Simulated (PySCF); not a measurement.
# C4HF5 (SMILES F/C=C(/F)C(F)=C(F)F): what the fields show

```tsv
atom	x (Å)	y (Å)	z (Å)
F	1.2989	1.4466	-0.7290
C	1.6141	0.2404	-0.2737
C	0.7163	-0.5633	0.2970
F	1.1528	-1.7356	0.7828
C	-0.7113	-0.3245	0.5045
F	-1.2355	-0.8825	1.6079
C	-1.5240	0.3642	-0.3035
F	-1.1569	0.8964	-1.4516
F	-2.8018	0.5797	-0.0665
H	2.6562	-0.0168	-0.3905
```

Geometry: GFN2-xTB.

All numbers below come from PBE0/pcSseg-1, SCF density, gas phase, non-relativistic (PySCF 2.14.0).

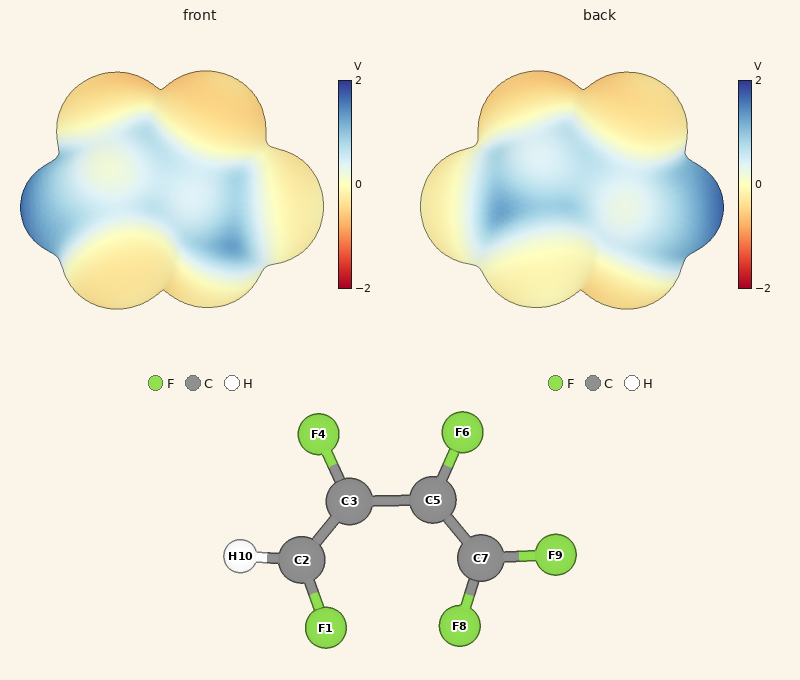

Figure 1. The electrostatic potential painted on the density surface at 0.002 e/bohr³, seen from the front and from behind; the colour scale runs from red (negative) to blue (positive). The bare structure is drawn below in the same view.

**Which sites attract a positive test charge, and which a negative one?**

A positive charge is drawn to the negative regions and a negative charge to the positive ones. The most negative region (about −0.6 V) lies over F4 and F6, the most positive (about +1.6 V) over H10.

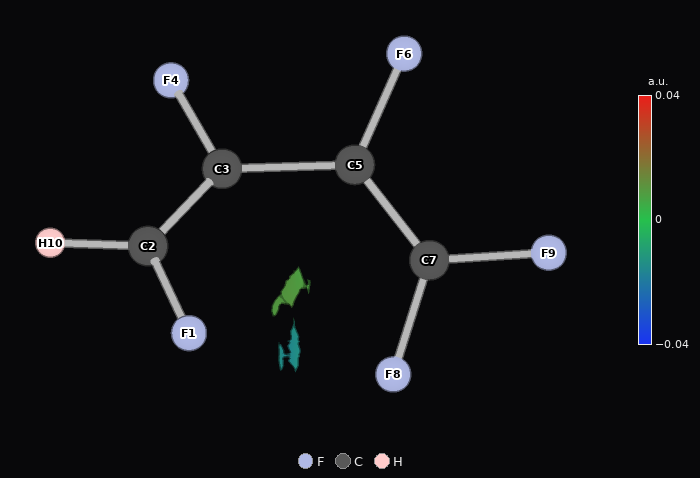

Figure 2. Non-covalent interaction (NCI) plot: the surface where the reduced density gradient is 0.4, for densities under 0.05 a.u., coloured by sign(λ₂)ρ; seen at a tilt.

**Which non-covalent interactions does the plot reveal?**

- Between F8 and C7 on one side and F1 on the other: a weakly attractive contact (blue-green)
- Between C7 and C5 on one side and C3 and C2 on the other: a weak contact (green)

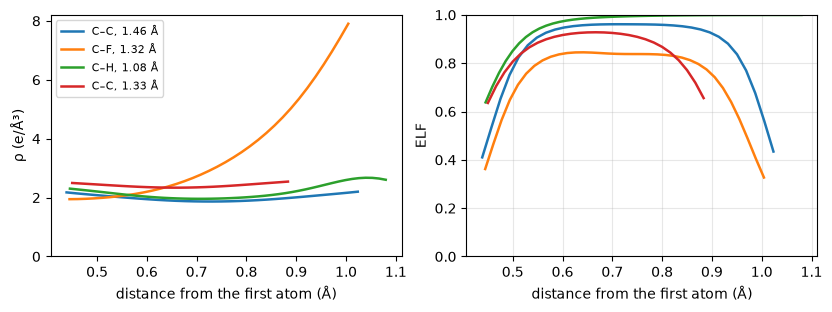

Figure 3. Electron density and electron localisation function along straight lines between neighbouring atoms. The curves leave out the atomic cores.

**What can be read from the curves?**

C–C (1.46 Å): the density is about 1.9 e/Å³ at the midpoint; the ELF peaks at about 0.95 between the atoms; a covalent bond.
C–F (1.32 Å): ρ is about 2.5 e/Å³ halfway; the ELF peaks at about 0.85 between the atoms, as expected for a shared but strongly polarised pair.
C–H (1.08 Å): ρ is about 2.1 e/Å³ halfway; the ELF climbs to about 1 towards the hydrogen, as it does in any bond to H: an ordinary covalent bond to hydrogen.
C–C (1.33 Å): ρ is about 2.3 e/Å³ halfway; the ELF peaks at about 0.95 between the atoms: a multiple bond.

The PBE0/pcSseg-1 NMR shielding run behind this (10 atoms in its input) took 19 s of wall time on one thread of Arm Neoverse V2, with a peak memory of 0.71 GiB. The host was shared with other jobs, which can slow a run.
